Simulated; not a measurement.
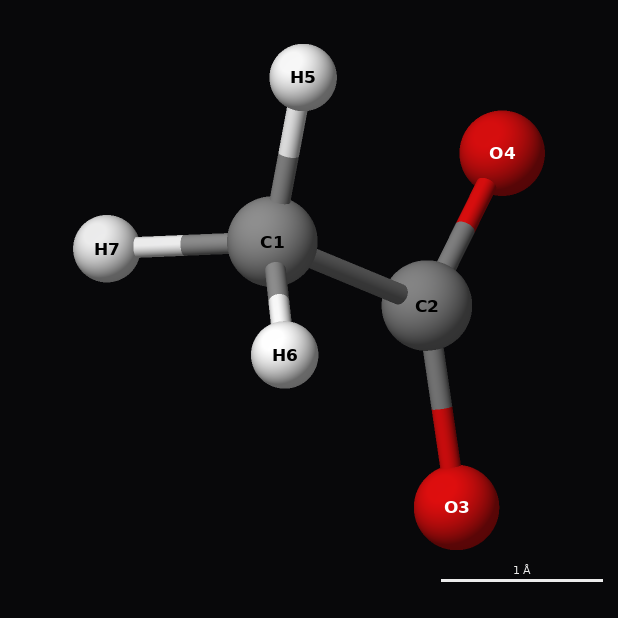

Figure made from data computed with an electronic-structure code.

The atoms are numbered. Charge −1, singlet. Geometry: moved along internal coordinates away from the minimum.

Which atoms are bonded, and how long are the bonds?

| bond | length (Å) | order |
| --- | --- | --- |
| C1–C2 | 1.551 | single |
| C1–H5 | 1.093 | single |
| C1–H6 | 1.093 | single |
| C1–H7 | 1.096 | single |
| C2–O3 | 1.277 | delocalised |
| C2–O4 | 1.249 | delocalised |

The run behind this (7 atoms in its input) took 1.9 s of wall time on 2 threads (processor not recorded). The program was a development build.
